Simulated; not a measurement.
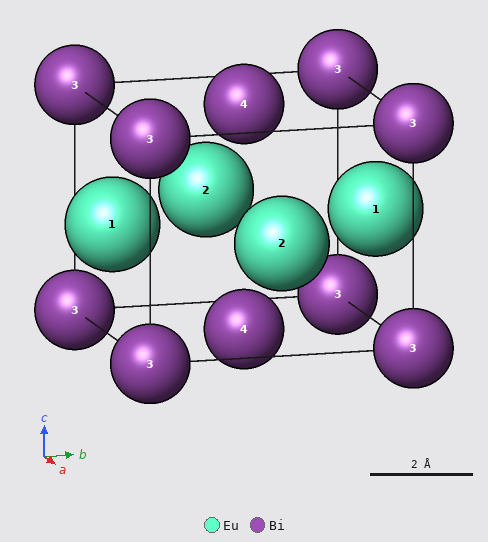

Figure 1. The starting structure (spheres-only view of the cell of the calculation, seen slightly off an axis; atoms are numbered from 1 in the order of the input). An atom can appear more than once, as a periodic image.

## Run report: EuBi, geometry relaxation (part 1 of 2)

The run: geometry relaxation of EuBi (4 atoms in the cell). Method and program: DFT PBE+U, scalar-relativistic, plane waves, PAW, Ueff = 6 eV on Eu f, spin-polarised.

The structure was built on a prototype by a generator; it need not be a known phase. It belongs to a series of runs on one base structure; here: volume × 0.960. Figures and captions count atoms from 1; the log counts them from 0 in places.

The program's output
```
Eu: projections on atomic orbitals take those of the free atom [Kr 4d10] 4f7 5s2 5p6 5d0 6s2, of charge +0.00 (hamiltonian.pseudopotentials.projection_atoms); the dataset's partial waves leave at most 1.0e-3 of an orbital's norm unspanned inside its sphere
Bi: projections on atomic orbitals take those of the free atom [Xe 4f14] 5d10 6s2 6p3, of charge +0.00 (hamiltonian.pseudopotentials.projection_atoms); the dataset's partial waves leave at most 4.7e-5 of an orbital's norm unspanned inside its sphere
hamiltonian.hubbard.sites[].starting_ns: atoms 0, 1 take their starting occupation matrices from start.occupation_matrices, whose run converged (SHA-256 )
Engine: dft, aarch64-unknown-linux-gnu
Pseudopotentials: kind: paw
Pseudopotential: Eu, paw, valence charge 17, recommended cutoff 420 eV (normal), Eu.paw
Pseudopotential: Bi, paw, valence charge 15, recommended cutoff 420 eV (normal), Bi.paw
Functional definition: PBE
  parameter kappa = 0.804
  parameter beta = 0.06672455060314922
  exchange = pbe_x(kappa = kappa, mu = beta*pi^2/3)
  correlation = pbe_c(beta = beta)
Crystal: 4 atoms, lattice volume = 130.780 Å³
Basis set: ecut = 420 eV, 2583 PW (Γ), exchange–correlation on 72×72×64 points (8 copies of the dense FFT grid, shifted against one another)
Bands: 48, of which v1, the nominal top of the filled ones, is band 32 counted from 1 (31 counted from 0)
Symmetry: 16 space group operations
Space group: P4/nmm (ITA 129), of the structure as read, at distance tolerance 5.1e-5 Å
Magnetic group: BNS 129.411 (UNI 1071), of the structure as read, at distance tolerance 5.1e-5 Å
k-points: 40 of 216
Non-local potential: Eu, projectors of the file, l = 0: 3, l = 1: 2, l = 2: 2, l = 3: 3
Non-local potential: Bi, projectors of the file, l = 0: 2, l = 1: 2, l = 2: 2, l = 3: 2
PAW form: soft (Blöchl's): semilocal exchange-correlation on the pseudo side does not see the compensation charge
PAW one-centre angular grid: Eu, 590 points (default); XC on 64 Gauss nodes
PAW one-centre angular grid: Bi, 590 points (default); XC on 64 Gauss nodes
Initial density: superposition of atomic densities (chi_scale 0.1, normalization cell)
Starting moments: Σ|m| = 15.4 μB on 2 of 4 sites
Initial wavefunctions: pseudopotential atomic-orbital guess
Functional: x = pbe(κ = 0.804, μ = 0.2195149727645171), c = pbe(β = 0.06672455060314922)
SCF iter   1: F=—  HF=-42325.014794 eV  |F-HF|=—  |Δ(HF+E_count)|=         —  Δρ=2.38e-1 (↑2.38e-1 ↓1.77e-1)  dr2=5.52e0  dr2_m=5.15e1  M=14.904 μB ∫|m|=15.124 μB  β_m=1.00  ethr=3.10e-3  ⟨swp⟩=6.7  Hψ=14892  notcnv=0  defer=2
preconditioner: auto → Kerker (q_TF=auto, 2.422 Å⁻¹)  [metal: Δε(μ)=0.027 eV  Ē_g=16.756 eV  σ=0.050 eV  W_gap=0.29  n_scr=30 (ndim 8)  ℏωp=25.2 eV  f_vac=0.000  D(μ)=2.20/eV (n_scr^D=10)]
spin=Collinear: Kerker preconditioning applied to the charge; magnetization (m = ρ↑ − ρ↓) channel mixes plain (no charge-response kernel on spin).
SCF iter   2: F=—  HF=-42313.889293 eV  |F-HF|=—  |Δ(HF+E_count)|=    1.11e1  Δρ=4.57e-2 (↑4.57e-2 ↓1.76e-2)  dr2=1.37e0  dr2_m=1.10e0  M=14.357 μB ∫|m|=14.633 μB  β_m=1.00  ethr=3.10e-3  ⟨swp⟩=4.0  Hψ=10206  notcnv=0  defer=359
SCF iter   3: F=—  HF=-42318.184140 eV  |F-HF|=—  |Δ(HF+E_count)|=    4.29e0  Δρ=9.78e-3 (↑9.78e-3 ↓3.72e-3)  dr2=2.04e-1  dr2_m=1.87e-2  M=14.224 μB ∫|m|=14.463 μB  β_m=1.00  ethr=2.13e-3  ⟨swp⟩=4.8  Hψ=9459  notcnv=0  defer=370
SCF iter   4: F=—  HF=-42323.234360 eV  |F-HF|=—  |Δ(HF+E_count)|=    5.05e0  Δρ=7.07e-3 (↑7.07e-3 ↓2.62e-3)  dr2=3.13e-2  dr2_m=2.31e-2  M=14.181 μB ∫|m|=14.388 μB  β_m=0.30  ethr=3.19e-4  ⟨swp⟩=5.3  Hψ=9822  notcnv=0  defer=367
SCF iter   5: F=—  HF=-42326.198378 eV  |F-HF|=—  |Δ(HF+E_count)|=    2.96e0  Δρ=4.29e-3 (↑3.33e-3 ↓4.29e-3)  dr2=7.96e-3  dr2_m=1.50e-2  M=14.181 μB ∫|m|=14.378 μB  β_m=0.30  ethr=4.90e-5  ⟨swp⟩=2.9  Hψ=7570  notcnv=0  defer=362
Mixer restart at iter 5: flushing history
spin-set hold released at iteration 5 (site moments contracting): the magnetisation degrees of freedom join the quasi-Newton model from the next iteration; the mixer history was flushed
SCF iter   6: F=—  HF=-42327.385850 eV  |F-HF|=—  |Δ(HF+E_count)|=    1.19e0  Δρ=4.50e-3 (↑4.05e-3 ↓4.50e-3)  dr2=4.99e-3  dr2_m=2.03e-2  M=14.179 μB ∫|m|=14.370 μB  β_m=0.62  ethr=1.24e-5  ⟨swp⟩=3.9  Hψ=8349  notcnv=0  defer=360
SCF iter   7: F=—  HF=-42328.720478 eV  |F-HF|=—  |Δ(HF+E_count)|=    1.33e0  Δρ=1.82e-3 (↑1.82e-3 ↓1.66e-3)  dr2=5.91e-4  dr2_m=3.57e-3  M=14.184 μB ∫|m|=14.365 μB  β_m=0.62  ethr=7.80e-6  ⟨swp⟩=4.8  Hψ=10195  notcnv=0  defer=368
Mixer restart at iter 7: flushing history
SCF iter   8: F=—  HF=-42328.725976 eV  |F-HF|=—  |Δ(HF+E_count)|=         —  Δρ=9.51e-4 (↑9.51e-4 ↓4.15e-4)  dr2=5.51e-4  dr2_m=5.33e-4  M=14.186 μB ∫|m|=14.368 μB  β_m=0.62  ethr=9.24e-7  ⟨swp⟩=2.6  Hψ=6957  notcnv=0  defer=366
SCF iter   9: F=—  HF=-42328.725964 eV  |F-HF|=—  |Δ(HF+E_count)|=   1.18e-5  Δρ=1.98e-4 (↑9.39e-5 ↓1.98e-4)  dr2=4.81e-5  dr2_m=2.10e-5  M=14.188 μB ∫|m|=14.372 μB  β_m=0.62  ethr=8.61e-7  ⟨swp⟩=2.4  Hψ=6225  notcnv=0  defer=364
SCF iter  10: F=—  HF=-42328.725960 eV  |F-HF|=—  |Δ(HF+E_count)|=   4.13e-6  Δρ=1.96e-4 (↑1.96e-4 ↓8.84e-5)  dr2=4.45e-5  dr2_m=2.08e-5  M=14.188 μB ∫|m|=14.373 μB  β_m=0.62  ethr=7.52e-8  ⟨swp⟩=2.0  Hψ=6412  notcnv=0  defer=364
SCF iter  11: F=—  HF=-42328.725959 eV  |F-HF|=—  |Δ(HF+E_count)|=   1.44e-6  Δρ=2.45e-5 (↑1.82e-5 ↓2.45e-5)  dr2=3.21e-6  dr2_m=1.51e-7  M=14.189 μB ∫|m|=14.374 μB  β_m=0.81  ethr=6.96e-8  ⟨swp⟩=2.0  Hψ=5216  notcnv=0  defer=364
iter 12 did not close the SCF: its close was put off until two iterations running show no level that it waits for move by more than its bar (scf_convergence_deferred on its scf_iter line)
SCF iter  12: F=-42328.725960 eV  HF=-42328.725960 eV  |F-HF|=3.64e-8  |Δ(HF+E_count)|=   1.79e-6  Δρ=5.47e-6 (↑5.47e-6 ↓3.78e-6)  dr2=5.48e-8  dr2_m=1.24e-8  M=14.189 μB ∫|m|=14.375 μB  β_m=0.90  ethr=1.56e-10  ⟨swp⟩=16.2  Hψ=27145  notcnv=0
iter 13 did not close the SCF: its close was put off until two iterations running show no level that it waits for move by more than its bar (scf_convergence_deferred on its scf_iter line)
SCF iter  13: F=-42328.725960 eV  HF=-42328.725960 eV  |F-HF|=6.53e-9  |Δ(HF+E_count)|=   5.24e-8  Δρ=1.57e-6 (↑1.57e-6 ↓1.50e-6)  dr2=1.39e-8  dr2_m=2.91e-10  M=14.189 μB ∫|m|=14.375 μB  β_m=0.95  ethr=8.57e-11  ⟨swp⟩=2.9  Hψ=12357  notcnv=0
SCF iter  14: F=-42328.725960 eV  HF=-42328.725960 eV  |F-HF|=7.28e-12  |Δ(HF+E_count)|=   7.92e-9  Δρ=7.07e-7 (↑7.07e-7 ↓3.67e-7)  dr2=1.20e-9  dr2_m=1.81e-10  M=14.189 μB ∫|m|=14.375 μB  ethr=2.17e-11  ⟨swp⟩=2.0  Hψ=10869  notcnv=0
SCF 1 converged in 14 iterations: F = -42328.725960 eV  dr2 = 1.20e-9
  greatest PAW one-centre occupation: 1.000 electrons in one spin orbital (limit 2), on the Eu atom at site 1 (counted from 0), in its partial waves of l = 0
relax step   1: F+E_penalty+E_count = -42328.72596042 eV  Δ(F+E_penalty+E_count) = +0.000e0 eV  max|allowed force component| = 1.904e-4 eV/Å  Δτ_max = 0.0000 Å  P = +1.427 GPa  Ω = 130.780 Å³  fix = [volume]  reactions: volume +1.427 GPa  (14 SCF iters, dr2 threshold 1.00e-7 eV, accepted)
Initial density: handed on by an earlier stage of this run
Starting moments: Σ|m| = 15.4 μB on 2 of 4 sites; this step starts from the density that it was given
Initial wavefunctions: pseudopotential atomic-orbital guess (no wavefunctions were taken with the density)
iter 1 solved again at ethr=1.06e-7 eV; its pass at ethr=3.10e-3 eV (dr2=6.79e-5 eV) is discarded
SCF iter   1: F=—  HF=-42328.725960 eV  |F-HF|=—  |Δ(HF+E_count)|=         —  Δρ=5.89e-7 (↑5.89e-7 ↓4.55e-7)  dr2=9.36e-10  dr2_m=1.76e-10  M=14.189 μB ∫|m|=14.375 μB  β_m=0.30  ethr=1.06e-7  ⟨swp⟩=5.5  Hψ=30727  notcnv=0
eigensolver tolerance schedule: the retry pair's looser diagonalisation over-reported the residual by 72570.88 of it (diagonalisation noise at an unbounded share of the residual, at the tolerance the schedule requests for it); recorded, not acted on — ethr = c·dr2/N_el stays at c = 1.0e-1
preconditioner: auto → Kerker (q_TF=auto, 2.422 Å⁻¹)  [metal: Δε(μ)=0.032 eV  Ē_g=17.639 eV  σ=0.050 eV  W_gap=0.32  n_scr=30 (ndim 8)  ℏωp=25.2 eV  f_vac=0.000  D(μ)=1.55/eV (n_scr^D=6)]
spin=Collinear: Kerker preconditioning applied to the charge; magnetization (m = ρ↑ − ρ↓) channel mixes plain (no charge-response kernel on spin).
SCF iter   2: F=—  HF=-42328.725960 eV  |F-HF|=—  |Δ(HF+E_count)|=   1.50e-8  Δρ=5.09e-7 (↑5.09e-7 ↓2.94e-7)  dr2=8.58e-10  dr2_m=7.04e-11  M=14.189 μB ∫|m|=14.375 μB  β_m=0.51  ethr=1.46e-12  ⟨swp⟩=4.7  Hψ=11841  notcnv=0
SCF iter   3: F=—  HF=-42328.725960 eV  |F-HF|=—  |Δ(HF+E_count)|=  1.16e-10  Δρ=2.89e-7 (↑2.89e-7 ↓2.16e-7)  dr2=4.74e-10  dr2_m=1.40e-11  M=14.189 μB ∫|m|=14.375 μB  β_m=0.75  ethr=1.34e-12  ⟨swp⟩=1.0  Hψ=3840  notcnv=0
SCF iter   4: F=—  HF=-42328.725960 eV  |F-HF|=—  |Δ(HF+E_count)|=  7.28e-11  Δρ=1.60e-7 (↑1.60e-7 ↓9.29e-8)  dr2=1.00e-10  dr2_m=2.79e-12  M=14.189 μB ∫|m|=14.375 μB  β_m=0.71  ethr=1.00e-12  ⟨swp⟩=1.2  Hψ=4087  notcnv=0
SCF iter   5: F=—  HF=-42328.725960 eV  |F-HF|=—  |Δ(HF+E_count)|=    0.00e0  Δρ=6.79e-8 (↑6.79e-8 ↓4.48e-8)  dr2=1.37e-11  dr2_m=2.17e-12  M=14.189 μB ∫|m|=14.375 μB  β_m=0.86  ethr=1.00e-12  ⟨swp⟩=1.0  Hψ=3840  notcnv=0
SCF iter   6: F=—  HF=-42328.725960 eV  |F-HF|=—  |Δ(HF+E_count)|=  7.28e-12  Δρ=1.01e-8 (↑1.01e-8 ↓1.01e-8)  dr2=9.26e-13  dr2_m=1.27e-14  M=14.189 μB ∫|m|=14.375 μB  β_m=0.93  ethr=1.00e-12  ⟨swp⟩=1.0  Hψ=3840  notcnv=0
SCF iter   7: F=-42328.725960 eV  HF=-42328.725960 eV  |F-HF|=1.46e-11  |Δ(HF+E_count)|=  7.28e-12  Δρ=4.96e-9 (↑4.96e-9 ↓2.76e-9)  dr2=1.02e-13  dr2_m=5.22e-15  M=14.189 μB ∫|m|=14.375 μB  ethr=1.00e-12  ⟨swp⟩=2.9  Hψ=10471  notcnv=0
SCF 2 converged in 7 iterations: F = -42328.725960 eV  dr2 = 1.02e-13
relax step   2: F+E_penalty+E_count = -42328.72596042 eV  Δ(F+E_penalty+E_count) = -2.547e-10 eV  max|allowed force component| = 1.904e-4 eV/Å  Δτ_max = 0.0000 Å  P = +1.427 GPa  Ω = 130.780 Å³  fix = [volume]  reactions: volume +1.427 GPa  stress off target by 9.75e-2 GPa on what of the cell is left free  SCF on the basis re-selected at this cell (its energy is not comparable with the rows above)  (7 SCF iters)
```

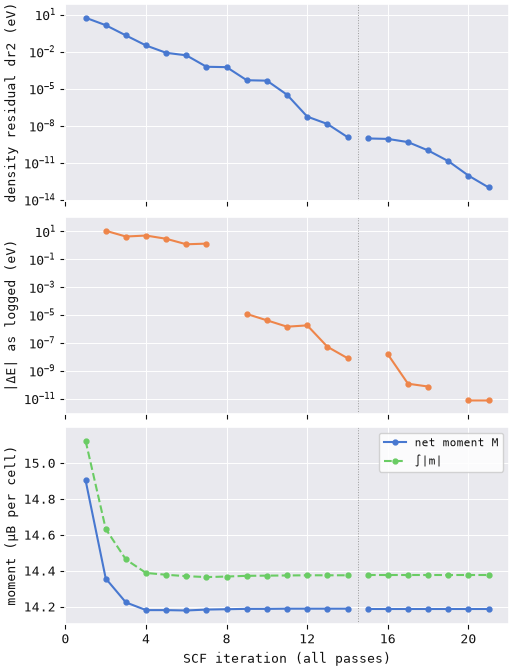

Figure 2. Convergence of the self-consistent field: density residual dr2, size of the energy change and magnetic moment against the SCF iteration. The dotted lines part the SCF passes of the relaxation: geometry steps, rejected trials and re-solves on a re-selected basis. The passes take 14 and 7 iterations. The net moment goes from 14.9 to 14.2 μB per cell.

```
basis re-selected at this cell: Δ(F+E_penalty+E_count) = -2.547e-10 eV, ΔP = -0.000 GPa vs the last step (what re-selecting the basis moved, of the pressure what is left beyond the Pulay correction that the steps carried, after the strain that the cell walked since its last selection, with what the two solves' SCF thresholds leave and, on support functions, any second-order correction that the steps lacked; it is no measure of the basis error at this ecutwfc). This SCF's stress stands 9.75e-2 GPa from its target on what of the cell is left free (relax.cell.stress_tol is 1.00e-1 GPa) and its largest allowed force component is 1.90e-4 eV/Å (relax.f_tol is 1.00e-2 eV/Å): within both
SCF converged after 7 iterations
Stability not checked: this state was not tested for a lower state beside it, because at the end of the SCF the Hubbard occupations were still held fixed (held_rows; see scf.lower_state_search)
Magnetization: 14.1893 μB (39.0947 up, 24.9053 down)
Absolute magnetization: 14.3780 μB (∫|ρ↑−ρ↓|, with the PAW one-centre terms)
Spin contamination: 0.0265 ħ² per cell (⟨S²⟩ above its minimum at these occupations)
Per-site moments (μB) at R_I (Å): [(6.997593086213755, 1.4490263735609856), (6.997593086213755, 1.4490263735609856), (-0.040937111497706895, 1.4490263735609856), (-0.04093711149770682, 1.4490263735609856)]
Free energy (F): -42328.725960 eV
Harris-Foulkes:  -42328.725960 eV  (|F-HF|=1.46e-11)
Internal energy: -42328.724024 eV  (E = F + TS)
E sigma→0 (E₀):  -42328.724992 eV
Entropy (-TS):   -0.001936 eV (-0.484 meV/atom)
Fermi energy:    11.550789 eV
```

Timing: the PBE+U fixed-volume relaxation behind this (4 atoms in its input) needed 59 s on 2 threads of Arm Neoverse V2, with a peak memory of 0.8 GiB. Command: `dft run input.yaml --threads 2 --pin off --max-ram 2662MiB --backend cpu --events-out ev --progress --plain --runs-dir out`. The host was shared, and the program was a development build.
